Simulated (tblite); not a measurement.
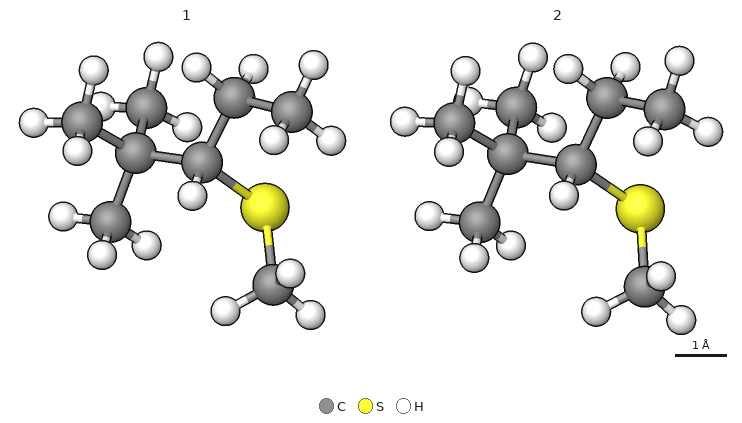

Two geometries of C$_{8}$H$_{18}$S, drawn at one scale. One is the start of a relaxation, the other its converged end. The picture is a ball-and-stick view, seen at a tilt.

Method: GFN2-xTB geometry optimisation, gas phase in tblite. 

**Which of the two is the end point?**

Structure 1 is the relaxed one. The largest move after the best rigid fit is that of an H atom, 0.22 Å. Largest moves by element: H 0.22 Å, S 0.09 Å, C 0.07 Å. Near-neighbour distances that change, for instance: C–C 1.588 → 1.544 Å, C–C 1.556 → 1.527 Å, C–H 1.103 → 1.091 Å, C–S 1.825 → 1.816 Å. Among the angles between lasting bonds that change: S–C–H 108.6° → 104.8°, S–C–H 109.1° → 106.5°, C–C–H 106.2° → 108.8°. After 53 geometry steps the energy has fallen by 3.27 kcal/mol. Cost: 0.59 s on 1 thread of Intel(R) Xeon(R) Processor (shared host).
